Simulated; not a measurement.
**Molecular dynamics, with input and output: WPH$_{4}$F$_{5}$ (part 1 of 5)**

WPH$_{4}$F$_{5}$, computed with RKS LDA/def2-SVP.

It belongs to a series of runs on one base structure; here: dynamics from the highest image of the converged band. Figures and captions count atoms from 1; the log counts them from 0 in places.

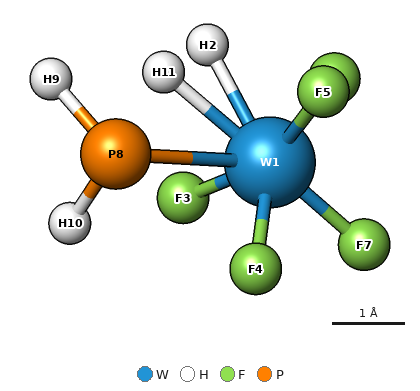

Figure 1. The input geometry (ball-and-stick view, seen at a tilt; atoms are numbered from 1 in the order of the input). Sticks mark near contacts.

Summary:

| quantity | value |
| --- | --- |
| outcome | finished |
| mean temperature over the second half | 63 K |
| trajectory | 200 steps, 100 fs |
| ensemble | nve |
| temperature in the input | 100.0 K |
| time step | 0.5 fs |
| potential energy (last step) | −24631.6595 eV |
| mean-field energy (last step) | −24631.6595 eV |
| largest force (length of the vector) (last step) | 0.942 eV/Å |
| hardware | 4 threads of Arm Neoverse V2, 24 GiB of memory available, shared host |
| wall time | 4.3 min (CPU time 16 min) |
| peak memory | 0.2 GiB |

So short a trajectory is not equilibrated.

The input:
```yaml
crystal:
  periodic: [false, false, false]
  atoms:
    - { symbol: W, position_ang: [0.139395, 0.195781, -0.125477] }
    - { symbol: H, position_ang: [0.839687, -0.529532, 1.458868] }
    - { symbol: F, position_ang: [1.853303, -0.206907, -0.664074] }
    - { symbol: F, position_ang: [-0.021544, 1.908177, -0.916586] }
    - { symbol: F, position_ang: [-1.255121, 0.573636, 1.012149] }
    - { symbol: F, position_ang: [-0.268083, -1.629632, 0.159936] }
    - { symbol: F, position_ang: [-0.60208, -0.210242, -1.768449] }
    - { symbol: P, position_ang: [1.297843, 2.186387, 1.262245] }
    - { symbol: H, position_ang: [2.171736, 1.627121, 2.281973] }
    - { symbol: H, position_ang: [2.370696, 2.170846, 0.300157] }
    - { symbol: H, position_ang: [1.181268, 0.304165, 1.528257] }
basis:
  gaussian: { orbitals: def2-SVP }
hamiltonian:
  xc: lda
md:
  timestep: 0.5
  n_steps: 200
  ensemble: nve
  temperature: 100.0
  initial_velocities: maxwell_boltzmann
  seed: 9086
```

Launch command:
```bash
dft run input.yaml --threads 4 --pin off --max-ram 5120MiB --backend cpu --events-out ev --progress --plain --runs-dir out
```

The program's output:
```
Engine: dft, aarch64-unknown-linux-gnu
Functional definition: SPW92
  exchange = slater_x
  correlation = pw_c
1486 factors; their error is unknown
mean field evaluation 1: about -24622.0050 eV, gradient 7.4e1 eV
mean field evaluation 2: about -24443.9897 eV, gradient 3.0e2 eV
mean field evaluation 4: about -24630.8060 eV, gradient 2.4e1 eV
mean field evaluation 8: about -24631.7739 eV, gradient 1.0e0 eV
mean field evaluation 16: about -24631.6980 eV, gradient 1.9e-2 eV
mean field -24631.69801753 eV, -905.1982061796 hartree, gradient 6.0e-5 eV, S^2 0.000000; 0 other end points of the search recorded, 0 dependent functions left out
the calculation of the forces begins
reference -24631.69808247 eV, -905.1982085660 hartree; 39, 39 occupied and 101, 101 virtual orbitals, 1486 factors
md step     0: t =     0.00 fs  T =   100.0 K  F+E_penalty+E_count = -24631.69801753 eV  E_kin = 0.116334 eV  conserved = -24631.58168353 eV  (35 SCF iters)
these checks for a lower state are left out or cut short: starts, cluster_reference, orbital_swaps, neighbouring_geometries, increment
1486 factors; their error is unknown
mean field -24631.69727471 eV, -905.1981788817 hartree, gradient 2.1e-5 eV, S^2 0.000000; 0 other end points of the search recorded, 0 dependent functions left out
the calculation of the forces begins
reference -24631.69733966 eV, -905.1981812685 hartree; 39, 39 occupied and 101, 101 virtual orbitals, 1486 factors
md step     1: t =     0.50 fs  T =    99.4 K  F+E_penalty+E_count = -24631.69727471 eV  E_kin = 0.115593 eV  conserved = -24631.58168220 eV  (35 SCF iters)
[... from here on the SCF iterations and repeated set-up lines of each step are left out, up to the last step ...]
md step     2: t =     1.00 fs  T =    97.4 K  F+E_penalty+E_count = -24631.69500848 eV  E_kin = 0.113335 eV  conserved = -24631.58167357 eV  (35 SCF iters)
md step     3: t =     1.50 fs  T =    94.3 K  F+E_penalty+E_count = -24631.69135422 eV  E_kin = 0.109694 eV  conserved = -24631.58165986 eV  (35 SCF iters)
md step     4: t =     2.00 fs  T =    90.2 K  F+E_penalty+E_count = -24631.68653445 eV  E_kin = 0.104892 eV  conserved = -24631.58164264 eV  (35 SCF iters)
md step     5: t =     2.50 fs  T =    85.3 K  F+E_penalty+E_count = -24631.68083225 eV  E_kin = 0.099209 eV  conserved = -24631.58162319 eV  (35 SCF iters)
md step     6: t =     3.00 fs  T =    79.9 K  F+E_penalty+E_count = -24631.67456125 eV  E_kin = 0.092957 eV  conserved = -24631.58160405 eV  (34 SCF iters)
md step     7: t =     3.50 fs  T =    74.3 K  F+E_penalty+E_count = -24631.66803160 eV  E_kin = 0.086445 eV  conserved = -24631.58158659 eV  (35 SCF iters)
md step     8: t =     4.00 fs  T =    68.7 K  F+E_penalty+E_count = -24631.66152389 eV  E_kin = 0.079952 eV  conserved = -24631.58157225 eV  (35 SCF iters)
md step     9: t =     4.50 fs  T =    63.4 K  F+E_penalty+E_count = -24631.65526822 eV  E_kin = 0.073706 eV  conserved = -24631.58156174 eV  (35 SCF iters)
md step    10: t =     5.00 fs  T =    58.3 K  F+E_penalty+E_count = -24631.64943311 eV  E_kin = 0.067878 eV  conserved = -24631.58155484 eV  (35 SCF iters)
md step    11: t =     5.50 fs  T =    53.8 K  F+E_penalty+E_count = -24631.64412546 eV  E_kin = 0.062574 eV  conserved = -24631.58155166 eV  (35 SCF iters)
md step    12: t =     6.00 fs  T =    49.7 K  F+E_penalty+E_count = -24631.63939667 eV  E_kin = 0.057846 eV  conserved = -24631.58155099 eV  (35 SCF iters)
md step    13: t =     6.50 fs  T =    46.2 K  F+E_penalty+E_count = -24631.63525868 eV  E_kin = 0.053707 eV  conserved = -24631.58155156 eV  (35 SCF iters)
md step    14: t =     7.00 fs  T =    43.1 K  F+E_penalty+E_count = -24631.63170338 eV  E_kin = 0.050151 eV  conserved = -24631.58155219 eV  (34 SCF iters)
md step    15: t =     7.50 fs  T =    40.5 K  F+E_penalty+E_count = -24631.62872250 eV  E_kin = 0.047171 eV  conserved = -24631.58155177 eV  (35 SCF iters)
md step    16: t =     8.00 fs  T =    38.5 K  F+E_penalty+E_count = -24631.62632448 eV  E_kin = 0.044775 eV  conserved = -24631.58154967 eV  (34 SCF iters)
md step    17: t =     8.50 fs  T =    37.0 K  F+E_penalty+E_count = -24631.62454420 eV  E_kin = 0.042998 eV  conserved = -24631.58154588 eV  (35 SCF iters)
md step    18: t =     9.00 fs  T =    36.0 K  F+E_penalty+E_count = -24631.62344265 eV  E_kin = 0.041902 eV  conserved = -24631.58154109 eV  (35 SCF iters)
md step    19: t =     9.50 fs  T =    35.7 K  F+E_penalty+E_count = -24631.62309584 eV  E_kin = 0.041559 eV  conserved = -24631.58153655 eV  (34 SCF iters)
md step    20: t =    10.00 fs  T =    36.1 K  F+E_penalty+E_count = -24631.62357460 eV  E_kin = 0.042041 eV  conserved = -24631.58153389 eV  (36 SCF iters)
md step    21: t =    10.50 fs  T =    37.3 K  F+E_penalty+E_count = -24631.62491914 eV  E_kin = 0.043384 eV  conserved = -24631.58153465 eV  (35 SCF iters)
md step    22: t =    11.00 fs  T =    39.2 K  F+E_penalty+E_count = -24631.62711512 eV  E_kin = 0.045575 eV  conserved = -24631.58154035 eV  (34 SCF iters)
md step    23: t =    11.50 fs  T =    41.7 K  F+E_penalty+E_count = -24631.63007496 eV  E_kin = 0.048524 eV  conserved = -24631.58155049 eV  (35 SCF iters)
md step    24: t =    12.00 fs  T =    44.8 K  F+E_penalty+E_count = -24631.63363581 eV  E_kin = 0.052071 eV  conserved = -24631.58156474 eV  (34 SCF iters)
md step    25: t =    12.50 fs  T =    48.1 K  F+E_penalty+E_count = -24631.63756850 eV  E_kin = 0.055987 eV  conserved = -24631.58158131 eV  (35 SCF iters)
md step    26: t =    13.00 fs  T =    51.6 K  F+E_penalty+E_count = -24631.64160362 eV  E_kin = 0.060005 eV  conserved = -24631.58159893 eV  (35 SCF iters)
md step    27: t =    13.50 fs  T =    54.9 K  F+E_penalty+E_count = -24631.64546288 eV  E_kin = 0.063848 eV  conserved = -24631.58161509 eV  (35 SCF iters)
md step    28: t =    14.00 fs  T =    57.8 K  F+E_penalty+E_count = -24631.64889564 eV  E_kin = 0.067269 eV  conserved = -24631.58162694 eV  (34 SCF iters)
md step    29: t =    14.50 fs  T =    60.2 K  F+E_penalty+E_count = -24631.65171219 eV  E_kin = 0.070079 eV  conserved = -24631.58163367 eV  (35 SCF iters)
md step    30: t =    15.00 fs  T =    62.0 K  F+E_penalty+E_count = -24631.65380275 eV  E_kin = 0.072168 eV  conserved = -24631.58163516 eV  (35 SCF iters)
md step    31: t =    15.50 fs  T =    63.2 K  F+E_penalty+E_count = -24631.65514410 eV  E_kin = 0.073513 eV  conserved = -24631.58163140 eV  (35 SCF iters)
md step    32: t =    16.00 fs  T =    63.8 K  F+E_penalty+E_count = -24631.65579409 eV  E_kin = 0.074170 eV  conserved = -24631.58162377 eV  (35 SCF iters)
md step    33: t =    16.50 fs  T =    63.8 K  F+E_penalty+E_count = -24631.65587211 eV  E_kin = 0.074259 eV  conserved = -24631.58161350 eV  (35 SCF iters)
md step    34: t =    17.00 fs  T =    63.6 K  F+E_penalty+E_count = -24631.65553510 eV  E_kin = 0.073932 eV  conserved = -24631.58160310 eV  (34 SCF iters)
md step    35: t =    17.50 fs  T =    63.1 K  F+E_penalty+E_count = -24631.65494719 eV  E_kin = 0.073353 eV  conserved = -24631.58159392 eV  (35 SCF iters)
md step    36: t =    18.00 fs  T =    62.5 K  F+E_penalty+E_count = -24631.65425486 eV  E_kin = 0.072668 eV  conserved = -24631.58158706 eV  (35 SCF iters)
md step    37: t =    18.50 fs  T =    61.9 K  F+E_penalty+E_count = -24631.65356679 eV  E_kin = 0.071984 eV  conserved = -24631.58158308 eV  (35 SCF iters)
md step    38: t =    19.00 fs  T =    61.3 K  F+E_penalty+E_count = -24631.65294292 eV  E_kin = 0.071360 eV  conserved = -24631.58158256 eV  (35 SCF iters)
md step    39: t =    19.50 fs  T =    60.9 K  F+E_penalty+E_count = -24631.65239131 eV  E_kin = 0.070807 eV  conserved = -24631.58158475 eV  (34 SCF iters)
md step    40: t =    20.00 fs  T =    60.4 K  F+E_penalty+E_count = -24631.65187657 eV  E_kin = 0.070288 eV  conserved = -24631.58158876 eV  (34 SCF iters)
md step    41: t =    20.50 fs  T =    59.9 K  F+E_penalty+E_count = -24631.65133451 eV  E_kin = 0.069741 eV  conserved = -24631.58159334 eV  (35 SCF iters)
md step    42: t =    21.00 fs  T =    59.4 K  F+E_penalty+E_count = -24631.65069190 eV  E_kin = 0.069095 eV  conserved = -24631.58159689 eV  (34 SCF iters)
md step    43: t =    21.50 fs  T =    58.7 K  F+E_penalty+E_count = -24631.64988853 eV  E_kin = 0.068290 eV  conserved = -24631.58159860 eV  (35 SCF iters)
md step    44: t =    22.00 fs  T =    57.8 K  F+E_penalty+E_count = -24631.64889517 eV  E_kin = 0.067298 eV  conserved = -24631.58159766 eV  (35 SCF iters)
md step    45: t =    22.50 fs  T =    56.8 K  F+E_penalty+E_count = -24631.64772678 eV  E_kin = 0.066133 eV  conserved = -24631.58159372 eV  (35 SCF iters)
md step    46: t =    23.00 fs  T =    55.8 K  F+E_penalty+E_count = -24631.64644704 eV  E_kin = 0.064860 eV  conserved = -24631.58158706 eV  (35 SCF iters)
md step    47: t =    23.50 fs  T =    54.7 K  F+E_penalty+E_count = -24631.64516297 eV  E_kin = 0.063584 eV  conserved = -24631.58157862 eV  (35 SCF iters)
md step    48: t =    24.00 fs  T =    53.7 K  F+E_penalty+E_count = -24631.64400985 eV  E_kin = 0.062440 eV  conserved = -24631.58156960 eV  (35 SCF iters)
md step    49: t =    24.50 fs  T =    52.9 K  F+E_penalty+E_count = -24631.64313028 eV  E_kin = 0.061568 eV  conserved = -24631.58156216 eV  (35 SCF iters)
md step    50: t =    25.00 fs  T =    52.5 K  F+E_penalty+E_count = -24631.64264680 eV  E_kin = 0.061090 eV  conserved = -24631.58155709 eV  (35 SCF iters)
md step    51: t =    25.50 fs  T =    52.5 K  F+E_penalty+E_count = -24631.64264039 eV  E_kin = 0.061084 eV  conserved = -24631.58155593 eV  (35 SCF iters)
md step    52: t =    26.00 fs  T =    52.9 K  F+E_penalty+E_count = -24631.64313009 eV  E_kin = 0.061571 eV  conserved = -24631.58155860 eV  (35 SCF iters)
md step    53: t =    26.50 fs  T =    53.7 K  F+E_penalty+E_count = -24631.64406735 eV  E_kin = 0.062501 eV  conserved = -24631.58156601 eV  (35 SCF iters)
md step    54: t =    27.00 fs  T =    54.8 K  F+E_penalty+E_count = -24631.64533593 eV  E_kin = 0.063759 eV  conserved = -24631.58157708 eV  (35 SCF iters)
md step    55: t =    27.50 fs  T =    56.0 K  F+E_penalty+E_count = -24631.64676686 eV  E_kin = 0.065177 eV  conserved = -24631.58158987 eV  (35 SCF iters)
md step    56: t =    28.00 fs  T =    57.2 K  F+E_penalty+E_count = -24631.64816193 eV  E_kin = 0.066559 eV  conserved = -24631.58160269 eV  (35 SCF iters)
md step    57: t =    28.50 fs  T =    58.2 K  F+E_penalty+E_count = -24631.64932047 eV  E_kin = 0.067706 eV  conserved = -24631.58161398 eV  (35 SCF iters)
md step    58: t =    29.00 fs  T =    58.8 K  F+E_penalty+E_count = -24631.65006599 eV  E_kin = 0.068444 eV  conserved = -24631.58162237 eV  (35 SCF iters)
md step    59: t =    29.50 fs  T =    59.0 K  F+E_penalty+E_count = -24631.65026840 eV  E_kin = 0.068641 eV  conserved = -24631.58162695 eV  (35 SCF iters)
md step    60: t =    30.00 fs  T =    58.7 K  F+E_penalty+E_count = -24631.64985831 eV  E_kin = 0.068231 eV  conserved = -24631.58162743 eV  (35 SCF iters)
md step    61: t =    30.50 fs  T =    57.8 K  F+E_penalty+E_count = -24631.64883196 eV  E_kin = 0.067208 eV  conserved = -24631.58162407 eV  (35 SCF iters)
md step    62: t =    31.00 fs  T =    56.4 K  F+E_penalty+E_count = -24631.64724686 eV  E_kin = 0.065629 eV  conserved = -24631.58161761 eV  (36 SCF iters)
md step    63: t =    31.50 fs  T =    54.7 K  F+E_penalty+E_count = -24631.64521003 eV  E_kin = 0.063601 eV  conserved = -24631.58160909 eV  (35 SCF iters)
md step    64: t =    32.00 fs  T =    52.7 K  F+E_penalty+E_count = -24631.64286110 eV  E_kin = 0.061262 eV  conserved = -24631.58159945 eV  (35 SCF iters)
md step    65: t =    32.50 fs  T =    50.5 K  F+E_penalty+E_count = -24631.64035446 eV  E_kin = 0.058764 eV  conserved = -24631.58159026 eV  (35 SCF iters)
md step    66: t =    33.00 fs  T =    48.4 K  F+E_penalty+E_count = -24631.63783976 eV  E_kin = 0.056258 eV  conserved = -24631.58158223 eV  (35 SCF iters)
md step    67: t =    33.50 fs  T =    46.3 K  F+E_penalty+E_count = -24631.63544770 eV  E_kin = 0.053872 eV  conserved = -24631.58157603 eV  (35 SCF iters)
md step    68: t =    34.00 fs  T =    44.4 K  F+E_penalty+E_count = -24631.63327945 eV  E_kin = 0.051707 eV  conserved = -24631.58157212 eV  (35 SCF iters)
md step    69: t =    34.50 fs  T =    42.8 K  F+E_penalty+E_count = -24631.63140090 eV  E_kin = 0.049831 eV  conserved = -24631.58157016 eV  (35 SCF iters)
md step    70: t =    35.00 fs  T =    41.5 K  F+E_penalty+E_count = -24631.62984429 eV  E_kin = 0.048274 eV  conserved = -24631.58156996 eV  (35 SCF iters)
md step    71: t =    35.50 fs  T =    40.4 K  F+E_penalty+E_count = -24631.62861336 eV  E_kin = 0.047043 eV  conserved = -24631.58157082 eV  (35 SCF iters)
md step    72: t =    36.00 fs  T =    39.6 K  F+E_penalty+E_count = -24631.62769364 eV  E_kin = 0.046121 eV  conserved = -24631.58157218 eV  (35 SCF iters)
md step    73: t =    36.50 fs  T =    39.1 K  F+E_penalty+E_count = -24631.62706388 eV  E_kin = 0.045491 eV  conserved = -24631.58157316 eV  (35 SCF iters)
md step    74: t =    37.00 fs  T =    38.8 K  F+E_penalty+E_count = -24631.62670831 eV  E_kin = 0.045135 eV  conserved = -24631.58157325 eV  (35 SCF iters)
md step    75: t =    37.50 fs  T =    38.7 K  F+E_penalty+E_count = -24631.62662535 eV  E_kin = 0.045053 eV  conserved = -24631.58157210 eV  (35 SCF iters)
md step    76: t =    38.00 fs  T =    38.9 K  F+E_penalty+E_count = -24631.62683217 eV  E_kin = 0.045262 eV  conserved = -24631.58156992 eV  (35 SCF iters)
md step    77: t =    38.50 fs  T =    39.4 K  F+E_penalty+E_count = -24631.62736226 eV  E_kin = 0.045795 eV  conserved = -24631.58156714 eV  (35 SCF iters)
md step    78: t =    39.00 fs  T =    40.1 K  F+E_penalty+E_count = -24631.62825739 eV  E_kin = 0.046693 eV  conserved = -24631.58156466 eV  (35 SCF iters)
md step    79: t =    39.50 fs  T =    41.3 K  F+E_penalty+E_count = -24631.62955403 eV  E_kin = 0.047991 eV  conserved = -24631.58156342 eV  (35 SCF iters)
md step    80: t =    40.00 fs  T =    42.7 K  F+E_penalty+E_count = -24631.63126791 eV  E_kin = 0.049704 eV  conserved = -24631.58156420 eV  (35 SCF iters)
md step    81: t =    40.50 fs  T =    44.5 K  F+E_penalty+E_count = -24631.63338049 eV  E_kin = 0.051813 eV  conserved = -24631.58156782 eV  (35 SCF iters)
md step    82: t =    41.00 fs  T =    46.6 K  F+E_penalty+E_count = -24631.63582948 eV  E_kin = 0.054255 eV  conserved = -24631.58157421 eV  (35 SCF iters)
md step    83: t =    41.50 fs  T =    48.9 K  F+E_penalty+E_count = -24631.63850907 eV  E_kin = 0.056926 eV  conserved = -24631.58158335 eV  (36 SCF iters)
md step    84: t =    42.00 fs  T =    51.3 K  F+E_penalty+E_count = -24631.64127623 eV  E_kin = 0.059683 eV  conserved = -24631.58159324 eV  (34 SCF iters)
md step    85: t =    42.50 fs  T =    53.6 K  F+E_penalty+E_count = -24631.64397000 eV  E_kin = 0.062367 eV  conserved = -24631.58160302 eV  (35 SCF iters)
md step    86: t =    43.00 fs  T =    55.7 K  F+E_penalty+E_count = -24631.64643084 eV  E_kin = 0.064820 eV  conserved = -24631.58161129 eV  (35 SCF iters)
md step    87: t =    43.50 fs  T =    57.5 K  F+E_penalty+E_count = -24631.64852363 eV  E_kin = 0.066907 eV  conserved = -24631.58161685 eV  (35 SCF iters)
md step    88: t =    44.00 fs  T =    58.9 K  F+E_penalty+E_count = -24631.65015664 eV  E_kin = 0.068538 eV  conserved = -24631.58161903 eV  (35 SCF iters)
md step    89: t =    44.50 fs  T =    59.9 K  F+E_penalty+E_count = -24631.65129324 eV  E_kin = 0.069676 eV  conserved = -24631.58161755 eV  (35 SCF iters)
md step    90: t =    45.00 fs  T =    60.5 K  F+E_penalty+E_count = -24631.65195505 eV  E_kin = 0.070342 eV  conserved = -24631.58161265 eV  (35 SCF iters)
md step    91: t =    45.50 fs  T =    60.7 K  F+E_penalty+E_count = -24631.65221608 eV  E_kin = 0.070611 eV  conserved = -24631.58160556 eV  (35 SCF iters)
md step    92: t =    46.00 fs  T =    60.7 K  F+E_penalty+E_count = -24631.65218736 eV  E_kin = 0.070590 eV  conserved = -24631.58159700 eV  (35 SCF iters)
md step    93: t =    46.50 fs  T =    60.5 K  F+E_penalty+E_count = -24631.65199964 eV  E_kin = 0.070411 eV  conserved = -24631.58158894 eV  (35 SCF iters)
md step    94: t =    47.00 fs  T =    60.3 K  F+E_penalty+E_count = -24631.65178008 eV  E_kin = 0.070198 eV  conserved = -24631.58158206 eV  (34 SCF iters)
md step    95: t =    47.50 fs  T =    60.2 K  F+E_penalty+E_count = -24631.65163486 eV  E_kin = 0.070057 eV  conserved = -24631.58157783 eV  (35 SCF iters)
md step    96: t =    48.00 fs  T =    60.2 K  F+E_penalty+E_count = -24631.65163198 eV  E_kin = 0.070056 eV  conserved = -24631.58157637 eV  (35 SCF iters)
md step    97: t =    48.50 fs  T =    60.4 K  F+E_penalty+E_count = -24631.65179445 eV  E_kin = 0.070216 eV  conserved = -24631.58157856 eV  (35 SCF iters)
md step    98: t =    49.00 fs  T =    60.6 K  F+E_penalty+E_count = -24631.65209564 eV  E_kin = 0.070513 eV  conserved = -24631.58158283 eV  (35 SCF iters)
md step    99: t =    49.50 fs  T =    60.9 K  F+E_penalty+E_count = -24631.65246865 eV  E_kin = 0.070880 eV  conserved = -24631.58158894 eV  (35 SCF iters)
md step   100: t =    50.00 fs  T =    61.2 K  F+E_penalty+E_count = -24631.65281616 eV  E_kin = 0.071220 eV  conserved = -24631.58159577 eV  (34 SCF iters)
md step   101: t =    50.50 fs  T =    61.4 K  F+E_penalty+E_count = -24631.65302785 eV  E_kin = 0.071425 eV  conserved = -24631.58160248 eV  (35 SCF iters)
md step   102: t =    51.00 fs  T =    61.4 K  F+E_penalty+E_count = -24631.65299799 eV  E_kin = 0.071390 eV  conserved = -24631.58160784 eV  (35 SCF iters)
md step   103: t =    51.50 fs  T =    61.1 K  F+E_penalty+E_count = -24631.65264324 eV  E_kin = 0.071032 eV  conserved = -24631.58161087 eV  (35 SCF iters)
md step   104: t =    52.00 fs  T =    60.4 K  F+E_penalty+E_count = -24631.65191676 eV  E_kin = 0.070306 eV  conserved = -24631.58161118 eV  (34 SCF iters)
md step   105: t =    52.50 fs  T =    59.5 K  F+E_penalty+E_count = -24631.65081613 eV  E_kin = 0.069207 eV  conserved = -24631.58160892 eV  (35 SCF iters)
md step   106: t =    53.00 fs  T =    58.3 K  F+E_penalty+E_count = -24631.64938367 eV  E_kin = 0.067780 eV  conserved = -24631.58160391 eV  (34 SCF iters)
md step   107: t =    53.50 fs  T =    56.8 K  F+E_penalty+E_count = -24631.64770200 eV  E_kin = 0.066105 eV  conserved = -24631.58159720 eV  (34 SCF iters)
md step   108: t =    54.00 fs  T =    55.3 K  F+E_penalty+E_count = -24631.64588082 eV  E_kin = 0.064291 eV  conserved = -24631.58158980 eV  (34 SCF iters)
```
